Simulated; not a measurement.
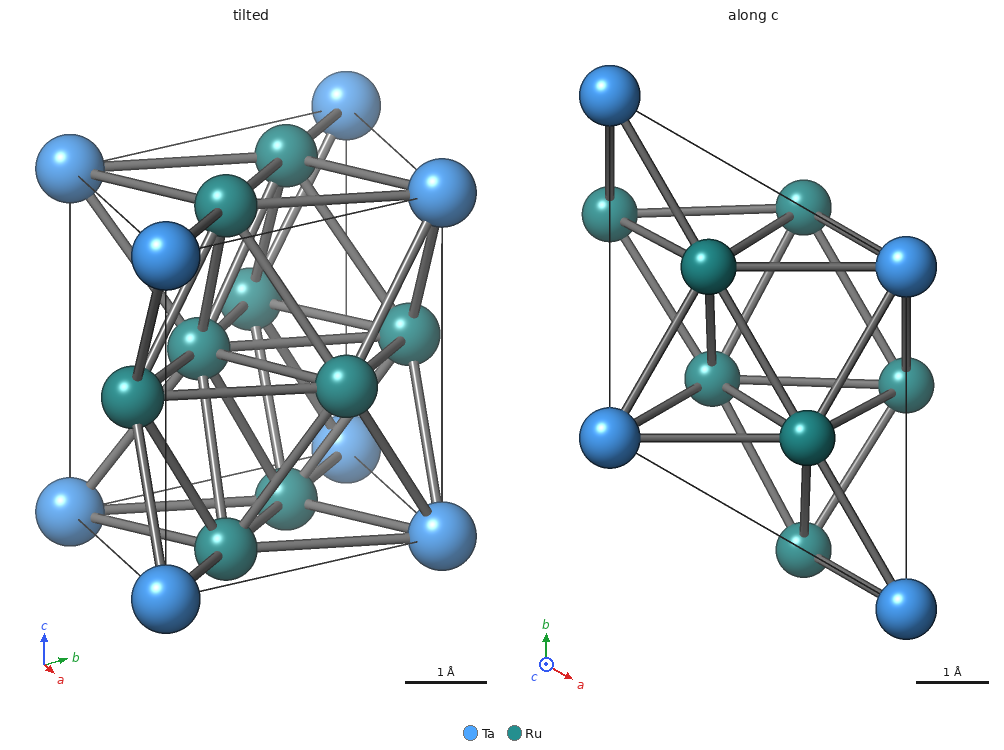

Crystal structure, ball-and-stick style, seen slightly off an axis and along the c axis. Lines trace the edges of the conventional unit cell.

TaRu$_{5}$, space group P-62m (No. 189), a = 4.788 Å, b = 4.788 Å, c = 4.375 Å, α = 90.00°, β = 90.00°, γ = 120.00°. The cell started as a structure type filled with these elements by a generator (whether the compound takes this form wasn't checked). Earlier steps of the study may have refined or changed the cell and positions. It was run through an electronic-structure code as a DFT input.

This one geometry was computed with an electronic-structure code (DFT, plane waves, PAW) at three levels of theory: PBEsol, PBE and r2SCAN.

### Which level gives the highest pressure at this volume, and what does that say about its equilibrium volume?

Highest: PBE (0.0 GPa), which points to the largest equilibrium volume. Lowest, with the smallest volume: PBEsol (-9.7 GPa). Levels within 0.5 GPa of each other can't be told apart.

### How does the band gap change with the level of theory?

All levels give a metal.

### Collect the results in a table.

| level | cutoff (eV) | k-mesh of the run's cell | gap (eV) | pressure (GPa) |
| --- | --- | --- | --- | --- |
| PBEsol | 420 | 12×12×8 | metal | -9.7 |
| PBE | 420 | 12×12×8 | metal | 0.0 |
| r2SCAN | 500 | 12×12×8 | metal | -5.8 |

Gaps are taken on the k-mesh, the band path or extra points of each run.

Wall time of the runs with 6 atoms in the input: PBEsol single point, 4.1 min; PBE single point, 4.1 min; r2SCAN single point, 7.6 min. They ran on one thread of AMD EPYC 7R43 (Zen 3). Launch command: `dft run input.yaml --threads 1 --pin off --max-ram 2560MiB --backend cpu --events-out ev --progress --plain --runs-dir out`. The times give a sense of scale, and aren't a controlled comparison. The hosts were shared with other jobs. The program was a development build.
